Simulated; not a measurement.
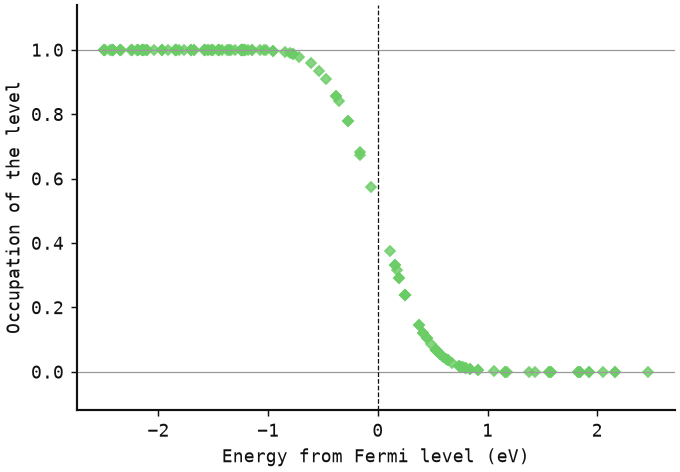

Occupations of the one-electron levels of the k mesh against their energy, from a run on NiS₂, space group P6_3/mmc, 6 atoms in the cell, 2H (MoS2) bulk type, with the program.

### Which smearing scheme was used (Fermi-Dirac, Gaussian, Methfessel-Paxton or cold), and about what width?

Gaussian smearing with a width of 0.5 eV. The occupations stay between 0 and 1 and die off fast, as an error function; the slope at the Fermi level is 1/(√π × width).

### Is that width safe?

It is wide: energies, forces and moments pick up smearing errors, and small gaps get partly filled, so it should be reduced or extrapolated to zero width.

Time and hardware: the run behind this (6 atoms in its input) took 1.5 s (wall time) on 4 threads of Arm Neoverse V1, with a peak memory of 0.41 GiB. The host was shared with other jobs. The program was a development build.
